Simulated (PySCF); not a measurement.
**Excited-state calculation, with input and output: C4H7BSi**

System: C4H7BSi, SMILES BC1=CC=C[SiH2]1.
Method: TDDFT PBE0/def2-SVPD, vertical, gas phase, core orbitals frozen in the response (PySCF 2.14.0).

The geometry comes from this level: GFN2-xTB.

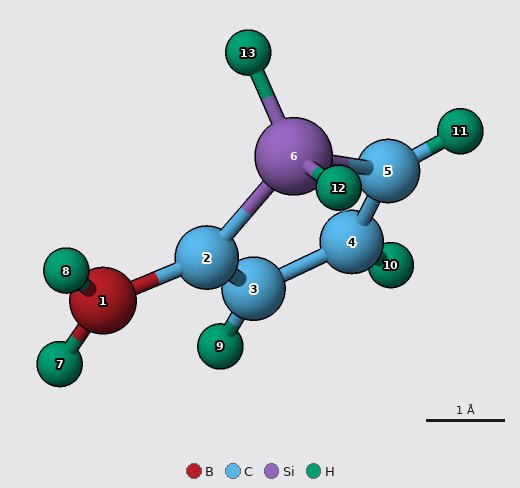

*The structure (ball-and-stick view, seen at a tilt; atoms are numbered from 1 in the order of the input).*

Bond lengths as drawn: B–C 1.53 Å, B–H 1.17 Å, C–C 1.34 to 1.45 Å, C–H 1.08 Å, C–Si 1.89 to 1.90 Å and H–Si 1.46 Å.

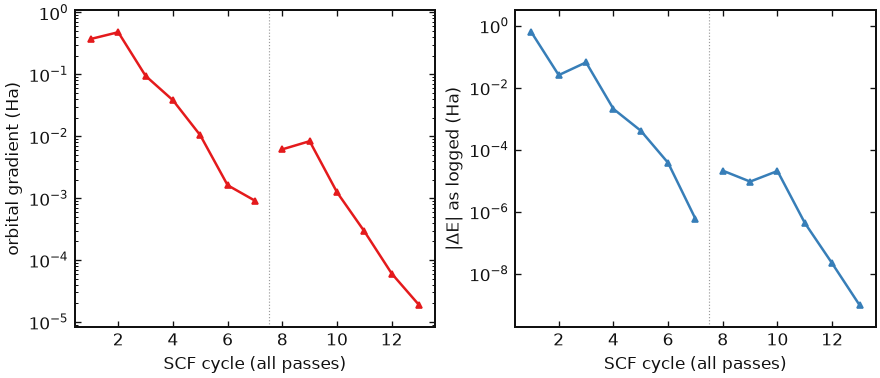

*Convergence of the self-consistent field: orbital gradient and size of the energy change against the SCF cycle. The dotted line marks the change from a coarse to the final integration grid.*

The first 7 cycles use a coarse grid, the final grid takes over at cycle 8, and the field converges after 13 cycles in all.

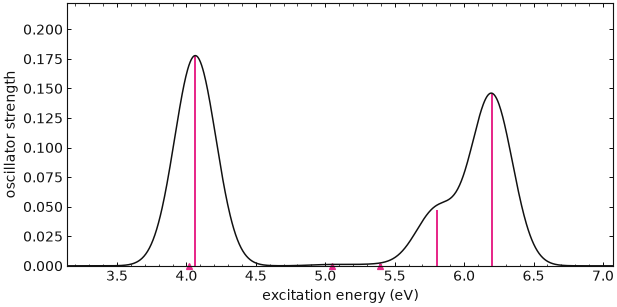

*Computed excitations as sticks (degenerate states added up, dark ones marked on the axis), with a Gaussian envelope of 0.35 eV full width at half maximum, scaled to the tallest.*

Of the 6 states the lowest lies at 4.02 eV (f = 0.001); the strongest line is at 4.06 eV, or 305 nm (f = 0.178).

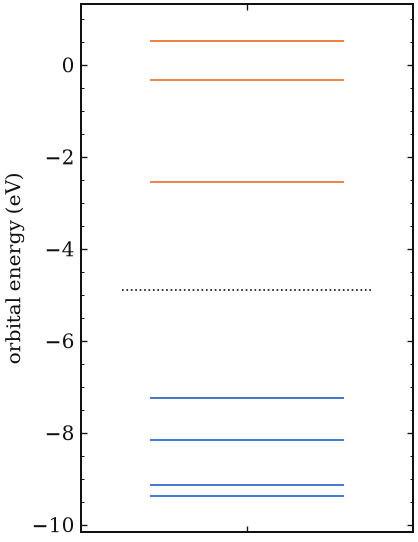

*Orbital energies near the frontier; the dotted line parts filled from empty levels, and levels within 0.02 eV of each other stand side by side.*

Highest filled −7.25 eV, lowest empty −2.55 eV, 4.70 eV apart.

The input and output of the run follow.

### Input file
```
{"job": {"kind": "uv", "xc": "PBE0", "basis": "def2-SVPD", "nstates": 6, "ntriplets": 2}, "charge": 0, "multiplicity": 1}
B      2.244668    -0.120894    -0.551883
C      0.756584    -0.069020    -0.199252
C     -0.106957    -1.088855    -0.448085
C     -1.492237    -0.917093    -0.066405
C     -1.799464     0.255436     0.507941
Si    -0.241425     1.319847     0.622194
H      2.695550    -1.072598    -1.067841
H      2.941263     0.789512    -0.308690
H      0.201014    -2.015221    -0.915868
H     -2.203431    -1.711279    -0.251621
H     -2.798881     0.493818     0.832243
H     -0.343291     2.541348    -0.178737
H      0.142220     1.595485     2.008277
```

The first line tells a small driver script what to run in PySCF; the rest is the geometry in Å.

Run as:
```bash
OMP_NUM_THREADS=1 python <driver script> task.json out
```

### What the program printed
```
coarse grid: 11400 points
cycle   1  E = -470.2468200370  dE =  6.118e-01  |g| = 3.731e-01  |ddm| = 6.638e+00
cycle   2  E = -470.2215845869  dE =  2.524e-02  |g| = 4.792e-01  |ddm| = 1.659e+00
cycle   3  E = -470.2867003469  dE = -6.512e-02  |g| = 9.437e-02  |ddm| = 1.004e+00
cycle   4  E = -470.2887508242  dE = -2.050e-03  |g| = 3.812e-02  |ddm| = 2.552e-01
cycle   5  E = -470.2891572477  dE = -4.064e-04  |g| = 1.036e-02  |ddm| = 1.116e-01
cycle   6  E = -470.2891945049  dE = -3.726e-05  |g| = 1.616e-03  |ddm| = 2.683e-02
cycle   7  E = -470.2891950878  dE = -5.829e-07  |g| = 9.091e-04  |ddm| = 5.753e-03
final grid: 105576 points
cycle   8  E = -470.3534657425  dE = -2.086e-05  |g| = 6.148e-03  |ddm| = 1.150e-01
cycle   9  E = -470.3534564784  dE =  9.264e-06  |g| = 8.321e-03  |ddm| = 2.963e-02
cycle  10  E = -470.3534767942  dE = -2.032e-05  |g| = 1.244e-03  |ddm| = 2.025e-02
cycle  11  E = -470.3534772222  dE = -4.279e-07  |g| = 2.909e-04  |ddm| = 3.416e-03
cycle  12  E = -470.3534772434  dE = -2.125e-08  |g| = 6.047e-05  |ddm| = 6.866e-04
cycle  13  E = -470.3534772444  dE = -9.658e-10  |g| = 1.878e-05  |ddm| = 1.750e-04
converged SCF energy = -470.3534772444

Static polarisability (au): isotropic 87.923, principal 58.368 94.672 110.728

Singlet excitations
state   eV       nm        f      main configurations
  1   4.0177    308.6   0.00073   H-1->L 0.99
  2   4.0642    305.1   0.17777   H->L 0.97
  3   5.0499    245.5   0.00111   H-2->L 0.94
  4   5.3923    229.9   0.00122   H-4->L 0.91
  5   5.8021    213.7   0.04724   H->L+1 0.51, H-3->L 0.47
  6   6.1993    200.0   0.14523   H-3->L 0.45, H->L+1 0.44

Triplet excitations (Tamm-Dancoff, eV): 2.3341 3.7165
```

### Summary

- outcome: converged
- total energy: −470.353477 hartree
- HOMO: −7.25 eV
- LUMO: −2.55 eV
- dipole moment: 2.02 D
- mean polarisability: 87.92 a.u.
- lowest singlet excitation: 4.02 eV
- hardware: 1 CPU thread, shared host
- wall time: 18 s
- peak memory: 0.84 GiB

Hardware: one thread of Arm Neoverse V1. The machine was shared with other jobs.
